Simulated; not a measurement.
Geometry relaxation of YRu₃ (part 1 of 2)

- system: YRu₃ (P1, 8 atoms in the cell)
- method: DFT PBE, scalar-relativistic, plane waves, PAW

The structure was made by swapping elements on the sites of another compound; it need not be a known phase. The run did not end well. It belongs to a series of runs on one base structure; here: BiF3 (D0_3) type (Fm-3m, No. 225); cell x2, atoms moved at random (sigma 0.15 Å) and cell strained at random (1.5 %), then relaxed without symmetry.

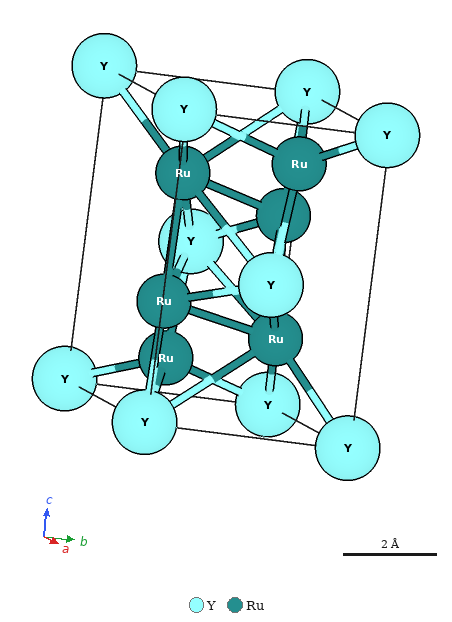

*The starting structure (ball-and-stick view of the cell of the calculation, set on other vectors, seen slightly off an axis).*

## The input
```yaml
crystal:
  lattice:
    - [0.0483016495, -3.1314334349, -3.1060792217]
    - [-3.223014026, -0.0022659006, -3.0555116715]
    - [3.3714455564, 3.1281623149, -6.2571889728]
  atoms:
    - { symbol: "Y", position: [0.0013428726, 0.0108277768, 0.0042148019] }
    - { symbol: "Y", position: [0.5129788376, 0.4847551482, 0.4872551482] }
    - { symbol: Ru, position: [0.1940399209, 0.2373599915, 0.2710972044] }
    - { symbol: Ru, position: [0.7709978832, 0.7654348856, 0.7493458521] }
    - { symbol: Ru, position: [0.648544293, 0.625950281, 0.1335551638] }
    - { symbol: Ru, position: [0.1265275013, 0.1536313374, 0.6309471318] }
    - { symbol: Ru, position: [0.8700321032, 0.8948759897, 0.3682198833] }
    - { symbol: Ru, position: [0.3755365883, 0.3271645898, 0.8553648146] }
basis:
  ecutwfc: 420
kpoints:
  mp_grid: { grid: [6, 6, 6] }
hamiltonian:
  xc: pbe
scf:
  occupations: { method: gaussian, width: 0.1 }
output:
  forces: true
  stress: true
  eigenvalues: true
relax:
  adjacent_minimum: "off"
  f_tol: 0.015
  max_steps: 120
  cell: { stress_tol: 0.15 }
```

Run on 1 thread of Arm Neoverse V1, 24 GiB of memory available, shared host.

Command:
```bash
dft run input.yaml --threads 1 --pin off --max-ram 2560MiB --backend cpu --events-out ev --progress --plain --runs-dir out
```

## The program's output
```
Engine: dft, aarch64-unknown-linux-gnu
Pseudopotentials: kind: paw
Pseudopotential: Y, paw, valence charge 11, recommended cutoff 420 eV (normal), Y.paw
Pseudopotential: Ru, paw, valence charge 16, recommended cutoff 420 eV (normal), Ru.paw
Functional definition: PBE
  parameter kappa = 0.804
  parameter beta = 0.06672455060314922
  exchange = pbe_x(kappa = kappa, mu = beta*pi^2/3)
  correlation = pbe_c(beta = beta)
Crystal: 8 atoms, lattice volume = 127.165 Å³
Basis set: ecut = 420 eV, 2501 PW (Γ), exchange–correlation on 60×60×108 points (8 copies of the dense FFT grid, shifted against one another)
Bands: 71, of which v1, the nominal top of the filled ones, is band 59 counted from 1 (58 counted from 0)
Symmetry: 1 space group operations
Space group: P1 (ITA 1), of the structure as read, at distance tolerance 5.0e-5 Å
k-points: 112 of 216 (time reversal used)
Non-local potential: Y, projectors of the file, l = 0: 3, l = 1: 2, l = 2: 2, l = 3: 1
Non-local potential: Ru, projectors of the file, l = 0: 3, l = 1: 2, l = 2: 2, l = 3: 1
PAW form: soft (Blöchl's): semilocal exchange-correlation on the pseudo side does not see the compensation charge
PAW one-centre angular grid: Y, 590 points (default); XC on 64 Gauss nodes
PAW one-centre angular grid: Ru, 590 points (default); XC on 64 Gauss nodes
Initial density: superposition of atomic densities (neutral atoms: chi_scale 0, normalization atom), corrected by the library's trained network
Initial wavefunctions: pseudopotential atomic-orbital guess
Functional: x = pbe(κ = 0.804, μ = 0.2195149727645171), c = pbe(β = 0.06672455060314922)
SCF iter   1: F=—  HF=-42966.100365 eV  |F-HF|=—  |Δ(HF+E_count)|=         —  Δρ=1.09e-2  dr2=1.10e-1  ethr=1.77e-3  ⟨swp⟩=5.0  Hψ=24762  notcnv=0  defer=2
preconditioner: auto → Kerker (q_TF=auto, 2.694 Å⁻¹)  [metal: Δε(μ)=0.003 eV  Ē_g=7.767 eV  σ=0.100 eV  W_gap=0.02  n_scr=36 (ndim 8)  ℏωp=26.8 eV  f_vac=0.000  D(μ)=12.52/eV (n_scr^D=140)]
SCF iter   2: F=—  HF=-42966.094878 eV  |F-HF|=—  |Δ(HF+E_count)|=   5.49e-3  Δρ=5.12e-3  dr2=2.46e-2  ethr=9.31e-5  ⟨swp⟩=1.2  Hψ=9206  notcnv=0  defer=2
SCF iter   3: F=—  HF=-42966.093093 eV  |F-HF|=—  |Δ(HF+E_count)|=   1.78e-3  Δρ=7.41e-4  dr2=6.84e-4  ethr=2.08e-5  ⟨swp⟩=1.0  Hψ=7731  notcnv=0  defer=2
SCF iter   4: F=—  HF=-42966.093079 eV  |F-HF|=—  |Δ(HF+E_count)|=   1.45e-5  Δρ=1.40e-4  dr2=3.33e-5  ethr=5.80e-7  ⟨swp⟩=2.2  Hψ=12951  notcnv=0  defer=2
SCF iter   5: F=—  HF=-42966.093085 eV  |F-HF|=—  |Δ(HF+E_count)|=   5.92e-6  Δρ=4.07e-5  dr2=2.64e-6  ethr=2.82e-8  ⟨swp⟩=2.0  Hψ=10124  notcnv=0  defer=2
SCF iter   6: F=—  HF=-42966.093084 eV  |F-HF|=—  |Δ(HF+E_count)|=   2.33e-7  Δρ=1.13e-5  dr2=1.48e-7  ethr=2.24e-9  ⟨swp⟩=2.5  Hψ=11330  notcnv=0  defer=2
SCF iter   7: F=-42966.093084 eV  HF=-42966.093084 eV  |F-HF|=7.04e-9  |Δ(HF+E_count)|=   9.10e-9  Δρ=3.30e-6  dr2=1.46e-8  ethr=8.47e-11  ⟨swp⟩=7.9  Hψ=25071  notcnv=0
SCF 1 converged in 7 iterations: F = -42966.093084 eV  dr2 = 1.46e-8
  greatest PAW one-centre occupation: 0.999 electrons in one spin orbital (limit 2), on the Ru atom at site 4 (counted from 0), in its partial waves of l = 0
relax step   1: F+E_penalty+E_count = -42966.09308436 eV  Δ(F+E_penalty+E_count) = +0.000e0 eV  max|allowed force component| = 1.810e0 eV/Å  Δτ_max = 0.0000 Å  P = +13.875 GPa  Ω = 127.165 Å³  (7 SCF iters, dr2 threshold 1.00e-7 eV, accepted)
Crystal: 8 atoms, lattice volume = 139.077 Å³
Basis set: ecut = 420 eV, 2727 PW (Γ), exchange–correlation on 60×60×108 points (8 copies of the dense FFT grid, shifted against one another)
Initial density: handed on by an earlier stage of this run
Initial wavefunctions: those handed on with the density
SCF iter   1: F=—  HF=-42967.663885 eV  |F-HF|=—  |Δ(HF+E_count)|=         —  Δρ=5.99e-2  dr2=2.16e1  ethr=3.10e-3  ⟨swp⟩=6.5  Hψ=26089  notcnv=0
preconditioner: auto → Kerker (q_TF=auto, 2.655 Å⁻¹)  [metal: Δε(μ)=0.002 eV  Ē_g=7.339 eV  σ=0.100 eV  W_gap=0.01  n_scr=36 (ndim 8)  ℏωp=25.6 eV  f_vac=0.000  D(μ)=14.35/eV (n_scr^D=192)]
SCF iter   2: F=—  HF=-42967.112424 eV  |F-HF|=—  |Δ(HF+E_count)|=   5.51e-1  Δρ=2.53e-2  dr2=4.97e0  ethr=3.10e-3  ⟨swp⟩=1.0  Hψ=9186  notcnv=0  defer=3
SCF iter   3: F=—  HF=-42966.908114 eV  |F-HF|=—  |Δ(HF+E_count)|=   2.04e-1  Δρ=6.15e-3  dr2=8.38e-2  ethr=3.10e-3  ⟨swp⟩=1.2  Hψ=7755  notcnv=0  defer=3
SCF iter   4: F=—  HF=-42966.894690 eV  |F-HF|=—  |Δ(HF+E_count)|=   1.34e-2  Δρ=2.63e-3  dr2=2.49e-2  ethr=7.10e-5  ⟨swp⟩=2.0  Hψ=10670  notcnv=0  defer=236
SCF iter   5: F=—  HF=-42966.893688 eV  |F-HF|=—  |Δ(HF+E_count)|=   1.00e-3  Δρ=6.19e-4  dr2=5.11e-4  ethr=2.11e-5  ⟨swp⟩=1.0  Hψ=7716  notcnv=0  defer=236
SCF iter   6: F=—  HF=-42966.893622 eV  |F-HF|=—  |Δ(HF+E_count)|=   6.54e-5  Δρ=1.73e-4  dr2=4.87e-5  ethr=4.33e-7  ⟨swp⟩=2.9  Hψ=12503  notcnv=0  defer=236
SCF iter   7: F=—  HF=-42966.893621 eV  |F-HF|=—  |Δ(HF+E_count)|=   1.40e-6  Δρ=5.51e-5  dr2=7.97e-6  ethr=4.12e-8  ⟨swp⟩=1.1  Hψ=7981  notcnv=0  defer=236
SCF iter   8: F=-42966.893621 eV  HF=-42966.893621 eV  |F-HF|=1.05e-7  |Δ(HF+E_count)|=   2.10e-7  Δρ=1.54e-5  dr2=2.24e-7  ethr=6.78e-10  ⟨swp⟩=8.8  Hψ=32678  notcnv=0
SCF 2 converged in 8 iterations: F = -42966.893621 eV  dr2 = 2.24e-7
relax step   2: F+E_penalty+E_count = -42966.89362070 eV  Δ(F+E_penalty+E_count) = -8.005e-1 eV  max|allowed force component| = 3.966e-1 eV/Å  Δτ_max = 0.1949 Å  P = -5.402 GPa  Ω = 139.077 Å³  energy of the carried Pulay correction = -3.556e-3 eV  (8 SCF iters, dr2 threshold 8.00e-7 eV, accepted)
Crystal: 8 atoms, lattice volume = 134.366 Å³
Basis set: ecut = 420 eV, 2645 PW (Γ), exchange–correlation on 60×60×108 points (8 copies of the dense FFT grid, shifted against one another)
iter 1 solved again at ethr=1.72e-4 eV; its pass at ethr=3.10e-3 eV (dr2=2.03e-1 eV) is discarded
SCF iter   1: F=—  HF=-42967.094629 eV  |F-HF|=—  |Δ(HF+E_count)|=         —  Δρ=9.70e-3  dr2=2.03e-1  ethr=1.72e-4  ⟨swp⟩=1.0  Hψ=40054  notcnv=0
preconditioner: auto → Kerker (q_TF=auto, 2.670 Å⁻¹)  [metal: Δε(μ)=0.004 eV  Ē_g=7.481 eV  σ=0.100 eV  W_gap=0.02  n_scr=36 (ndim 8)  ℏωp=26.0 eV  f_vac=0.000  D(μ)=16.62/eV (n_scr^D=236)]
SCF iter   2: F=—  HF=-42967.075906 eV  |F-HF|=—  |Δ(HF+E_count)|=   1.87e-2  Δρ=4.63e-3  dr2=4.93e-2  ethr=1.72e-4  ⟨swp⟩=1.0  Hψ=7952  notcnv=0
SCF iter   3: F=—  HF=-42967.069891 eV  |F-HF|=—  |Δ(HF+E_count)|=   6.02e-3  Δρ=9.71e-4  dr2=2.58e-3  ethr=4.18e-5  ⟨swp⟩=1.4  Hψ=10293  notcnv=0
SCF iter   4: F=—  HF=-42967.069500 eV  |F-HF|=—  |Δ(HF+E_count)|=   3.90e-4  Δρ=2.55e-4  dr2=9.59e-5  ethr=2.19e-6  ⟨swp⟩=2.0  Hψ=12084  notcnv=0
SCF iter   5: F=—  HF=-42967.069484 eV  |F-HF|=—  |Δ(HF+E_count)|=   1.62e-5  Δρ=7.46e-5  dr2=7.92e-6  ethr=8.13e-8  ⟨swp⟩=2.0  Hψ=10946  notcnv=0
SCF iter   6: F=-42967.069483 eV  HF=-42967.069483 eV  |F-HF|=1.48e-7  |Δ(HF+E_count)|=   6.20e-7  Δρ=1.86e-5  dr2=3.29e-7  ethr=6.78e-10  ⟨swp⟩=5.8  Hψ=32506  notcnv=0
SCF 3 converged in 6 iterations: F = -42967.069483 eV  dr2 = 3.29e-7
relax step   3: F+E_penalty+E_count = -42967.06948331 eV  Δ(F+E_penalty+E_count) = -1.759e-1 eV  max|allowed force component| = 3.109e-1 eV/Å  Δτ_max = 0.0524 Å  P = -0.800 GPa  Ω = 134.366 Å³  energy of the carried Pulay correction = -2.188e-3 eV  (6 SCF iters, dr2 threshold 8.00e-7 eV, accepted)
Crystal: 8 atoms, lattice volume = 131.958 Å³
Basis set: ecut = 420 eV, 2569 PW (Γ), exchange–correlation on 60×60×108 points (8 copies of the dense FFT grid, shifted against one another)
iter 1 solved again at ethr=1.92e-3 eV; its pass at ethr=3.10e-3 eV (dr2=2.27e0 eV) is discarded
SCF iter   1: F=—  HF=-42967.371647 eV  |F-HF|=—  |Δ(HF+E_count)|=         —  Δρ=2.81e-2  dr2=2.28e0  ethr=1.92e-3  ⟨swp⟩=1.0  Hψ=40424  notcnv=0
preconditioner: auto → Kerker (q_TF=auto, 2.678 Å⁻¹)  [metal: Δε(μ)=0.004 eV  Ē_g=7.540 eV  σ=0.100 eV  W_gap=0.02  n_scr=36 (ndim 8)  ℏωp=26.3 eV  f_vac=0.000  D(μ)=13.58/eV (n_scr^D=176)]
SCF iter   2: F=—  HF=-42967.288144 eV  |F-HF|=—  |Δ(HF+E_count)|=   8.35e-2  Δρ=1.33e-2  dr2=5.27e-1  ethr=1.92e-3  ⟨swp⟩=1.0  Hψ=7952  notcnv=0
SCF iter   3: F=—  HF=-42967.260955 eV  |F-HF|=—  |Δ(HF+E_count)|=   2.72e-2  Δρ=2.24e-3  dr2=1.24e-2  ethr=4.46e-4  ⟨swp⟩=1.0  Hψ=7952  notcnv=0
SCF iter   4: F=—  HF=-42967.260548 eV  |F-HF|=—  |Δ(HF+E_count)|=   4.07e-4  Δρ=5.26e-4  dr2=4.63e-4  ethr=1.05e-5  ⟨swp⟩=1.0  Hψ=8033  notcnv=0
SCF iter   5: F=—  HF=-42967.260526 eV  |F-HF|=—  |Δ(HF+E_count)|=   2.25e-5  Δρ=1.75e-4  dr2=6.55e-5  ethr=3.93e-7  ⟨swp⟩=2.2  Hψ=13843  notcnv=0
SCF iter   6: F=—  HF=-42967.260518 eV  |F-HF|=—  |Δ(HF+E_count)|=   7.22e-6  Δρ=3.68e-5  dr2=1.55e-6  ethr=5.55e-8  ⟨swp⟩=2.0  Hψ=12951  notcnv=0
SCF iter   7: F=-42967.260518 eV  HF=-42967.260518 eV  |F-HF|=1.00e-7  |Δ(HF+E_count)|=   1.57e-7  Δρ=1.20e-5  dr2=1.86e-7  ethr=6.78e-10  ⟨swp⟩=5.3  Hψ=29342  notcnv=0
SCF 4 converged in 7 iterations: F = -42967.260518 eV  dr2 = 1.86e-7
relax step   4: F+E_penalty+E_count = -42967.26051813 eV  Δ(F+E_penalty+E_count) = -1.910e-1 eV  max|allowed force component| = 3.131e-1 eV/Å  Δτ_max = 0.1478 Å  P = +1.512 GPa  Ω = 131.958 Å³  energy of the carried Pulay correction = -1.470e-3 eV  (7 SCF iters, dr2 threshold 8.00e-7 eV, accepted)
Crystal: 8 atoms, lattice volume = 131.449 Å³
Basis set: ecut = 420 eV, 2543 PW (Γ), exchange–correlation on 60×60×108 points (8 copies of the dense FFT grid, shifted against one another)
SCF iter   1: F=—  HF=-42967.668850 eV  |F-HF|=—  |Δ(HF+E_count)|=         —  Δρ=3.88e-2  dr2=5.39e0  ethr=3.10e-3  ⟨swp⟩=6.5  Hψ=31316  notcnv=0
preconditioner: auto → Kerker (q_TF=auto, 2.680 Å⁻¹)  [metal: Δε(μ)=0.003 eV  Ē_g=7.605 eV  σ=0.100 eV  W_gap=0.02  n_scr=32 (ndim 8)  ℏωp=26.3 eV  f_vac=0.000  D(μ)=8.91/eV (n_scr^D=110)]
SCF iter   2: F=—  HF=-42967.463131 eV  |F-HF|=—  |Δ(HF+E_count)|=   2.06e-1  Δρ=1.73e-2  dr2=1.26e0  ethr=3.10e-3  ⟨swp⟩=1.0  Hψ=9184  notcnv=0
SCF iter   3: F=—  HF=-42967.400597 eV  |F-HF|=—  |Δ(HF+E_count)|=   6.25e-2  Δρ=3.51e-3  dr2=1.48e-2  ethr=1.07e-3  ⟨swp⟩=2.0  Hψ=8194  notcnv=0  defer=101
SCF iter   4: F=—  HF=-42967.398567 eV  |F-HF|=—  |Δ(HF+E_count)|=   2.03e-3  Δρ=1.44e-3  dr2=8.14e-3  ethr=1.26e-5  ⟨swp⟩=2.0  Hψ=10555  notcnv=0  defer=143
SCF iter   5: F=—  HF=-42967.398197 eV  |F-HF|=—  |Δ(HF+E_count)|=   3.71e-4  Δρ=5.06e-4  dr2=3.91e-4  ethr=6.89e-6  ⟨swp⟩=1.0  Hψ=7592  notcnv=0  defer=143
SCF iter   6: F=—  HF=-42967.398140 eV  |F-HF|=—  |Δ(HF+E_count)|=   5.66e-5  Δρ=8.54e-5  dr2=1.06e-5  ethr=3.31e-7  ⟨swp⟩=1.2  Hψ=7965  notcnv=0  defer=350
SCF iter   7: F=—  HF=-42967.398138 eV  |F-HF|=—  |Δ(HF+E_count)|=   2.06e-6  Δρ=2.48e-5  dr2=8.36e-7  ethr=6.78e-10  ⟨swp⟩=9.1  Hψ=33944  notcnv=0
SCF iter   8: F=-42967.398138 eV  HF=-42967.398138 eV  |F-HF|=1.05e-7  |Δ(HF+E_count)|=   2.80e-8  Δρ=7.74e-6  dr2=1.38e-7  ethr=6.78e-10  ⟨swp⟩=3.0  Hψ=21710  notcnv=0
SCF 5 converged in 8 iterations: F = -42967.398138 eV  dr2 = 1.38e-7
  greatest PAW one-centre occupation: 0.999 electrons in one spin orbital (limit 2), on the Ru atom at site 6 (counted from 0), in its partial waves of l = 0
relax step   5: F+E_penalty+E_count = -42967.39813821 eV  Δ(F+E_penalty+E_count) = -1.376e-1 eV  max|allowed force component| = 5.705e-1 eV/Å  Δτ_max = 0.1721 Å  P = +3.273 GPa  Ω = 131.449 Å³  energy of the carried Pulay correction = -1.316e-3 eV  (8 SCF iters, dr2 threshold 8.00e-7 eV, accepted)
Crystal: 8 atoms, lattice volume = 134.238 Å³
Basis set: ecut = 420 eV, 2621 PW (Γ), exchange–correlation on 60×60×108 points (8 copies of the dense FFT grid, shifted against one another)
iter 1 solved again at ethr=1.31e-3 eV; its pass at ethr=3.10e-3 eV (dr2=1.55e0 eV) is discarded
SCF iter   1: F=—  HF=-42967.748727 eV  |F-HF|=—  |Δ(HF+E_count)|=         —  Δρ=2.74e-2  dr2=1.55e0  ethr=1.31e-3  ⟨swp⟩=1.0  Hψ=40197  notcnv=0
preconditioner: auto → Kerker (q_TF=auto, 2.670 Å⁻¹)  [metal: Δε(μ)=0.005 eV  Ē_g=7.529 eV  σ=0.100 eV  W_gap=0.03  n_scr=40 (ndim 8)  ℏωp=26.0 eV  f_vac=0.000  D(μ)=10.67/eV (n_scr^D=118)]
SCF iter   2: F=—  HF=-42967.603336 eV  |F-HF|=—  |Δ(HF+E_count)|=   1.45e-1  Δρ=1.44e-2  dr2=4.45e-1  ethr=1.31e-3  ⟨swp⟩=1.6  Hψ=8077  notcnv=0
SCF iter   3: F=—  HF=-42967.542216 eV  |F-HF|=—  |Δ(HF+E_count)|=   6.11e-2  Δρ=2.08e-3  dr2=6.15e-3  ethr=3.78e-4  ⟨swp⟩=2.1  Hψ=11564  notcnv=0
SCF iter   4: F=—  HF=-42967.541681 eV  |F-HF|=—  |Δ(HF+E_count)|=   5.35e-4  Δρ=4.46e-4  dr2=2.34e-4  ethr=5.21e-6  ⟨swp⟩=2.7  Hψ=14273  notcnv=0
SCF iter   5: F=—  HF=-42967.541611 eV  |F-HF|=—  |Δ(HF+E_count)|=   7.04e-5  Δρ=1.65e-4  dr2=4.50e-5  ethr=1.98e-7  ⟨swp⟩=2.1  Hψ=14022  notcnv=0
SCF iter   6: F=—  HF=-42967.541605 eV  |F-HF|=—  |Δ(HF+E_count)|=   6.25e-6  Δρ=4.09e-5  dr2=1.91e-6  ethr=3.81e-8  ⟨swp⟩=2.0  Hψ=10783  notcnv=0
SCF iter   7: F=-42967.541605 eV  HF=-42967.541605 eV  |F-HF|=8.01e-8  |Δ(HF+E_count)|=   8.06e-8  Δρ=1.26e-5  dr2=2.06e-7  ethr=6.78e-10  ⟨swp⟩=5.2  Hψ=28319  notcnv=0
SCF 6 converged in 7 iterations: F = -42967.541605 eV  dr2 = 2.06e-7
relax step   6: F+E_penalty+E_count = -42967.54160464 eV  Δ(F+E_penalty+E_count) = -1.435e-1 eV  max|allowed force component| = 2.721e-1 eV/Å  Δτ_max = 0.1584 Å  P = +0.454 GPa  Ω = 134.238 Å³  energy of the carried Pulay correction = -2.150e-3 eV  (7 SCF iters, dr2 threshold 8.00e-7 eV, accepted)
Crystal: 8 atoms, lattice volume = 134.210 Å³
Basis set: ecut = 420 eV, 2637 PW (Γ), exchange–correlation on 60×60×108 points (8 copies of the dense FFT grid, shifted against one another)
SCF iter   1: F=—  HF=-42967.778314 eV  |F-HF|=—  |Δ(HF+E_count)|=         —  Δρ=2.96e-2  dr2=4.15e0  ethr=3.10e-3  ⟨swp⟩=6.3  Hψ=23818  notcnv=0
preconditioner: auto → Kerker (q_TF=auto, 2.670 Å⁻¹)  [metal: Δε(μ)=0.001 eV  Ē_g=7.555 eV  σ=0.100 eV  W_gap=0.01  n_scr=38 (ndim 8)  ℏωp=26.0 eV  f_vac=0.000  D(μ)=13.24/eV (n_scr^D=172)]
SCF iter   2: F=—  HF=-42967.656514 eV  |F-HF|=—  |Δ(HF+E_count)|=   1.22e-1  Δρ=1.34e-2  dr2=1.02e0  ethr=3.10e-3  ⟨swp⟩=1.0  Hψ=9184  notcnv=0
SCF iter   3: F=—  HF=-42967.613248 eV  |F-HF|=—  |Δ(HF+E_count)|=   4.33e-2  Δρ=2.38e-3  dr2=3.24e-2  ethr=8.64e-4  ⟨swp⟩=1.0  Hψ=7620  notcnv=0
SCF iter   4: F=—  HF=-42967.611072 eV  |F-HF|=—  |Δ(HF+E_count)|=   2.18e-3  Δρ=5.07e-4  dr2=1.06e-3  ethr=2.75e-5  ⟨swp⟩=1.0  Hψ=7620  notcnv=0
SCF iter   5: F=—  HF=-42967.610985 eV  |F-HF|=—  |Δ(HF+E_count)|=   8.74e-5  Δρ=1.75e-4  dr2=5.99e-5  ethr=8.98e-7  ⟨swp⟩=1.0  Hψ=7621  notcnv=0
SCF iter   6: F=—  HF=-42967.610973 eV  |F-HF|=—  |Δ(HF+E_count)|=   1.24e-5  Δρ=4.13e-5  dr2=2.83e-6  ethr=5.08e-8  ⟨swp⟩=2.0  Hψ=13791  notcnv=0  defer=22
SCF iter   7: F=-42967.610972 eV  HF=-42967.610972 eV  |F-HF|=1.65e-7  |Δ(HF+E_count)|=   2.24e-7  Δρ=1.29e-5  dr2=3.11e-7  ethr=6.78e-10  ⟨swp⟩=8.9  Hψ=31281  notcnv=0
SCF 7 converged in 7 iterations: F = -42967.610972 eV  dr2 = 3.11e-7
relax step   7: F+E_penalty+E_count = -42967.61097215 eV  Δ(F+E_penalty+E_count) = -6.937e-2 eV  max|allowed force component| = 3.363e-1 eV/Å  Δτ_max = 0.1012 Å  P = +1.385 GPa  Ω = 134.210 Å³  energy of the carried Pulay correction = -2.142e-3 eV  (7 SCF iters, dr2 threshold 8.00e-7 eV, accepted)
Crystal: 8 atoms, lattice volume = 134.346 Å³
Basis set: ecut = 420 eV, 2641 PW (Γ), exchange–correlation on 60×60×108 points (8 copies of the dense FFT grid, shifted against one another)
```

The PBE cell relaxation behind this (8 atoms in its input) was stopped at its time limit after 20 min of wall time on one thread of Arm Neoverse V1. The machine was shared, and the program was a development build.
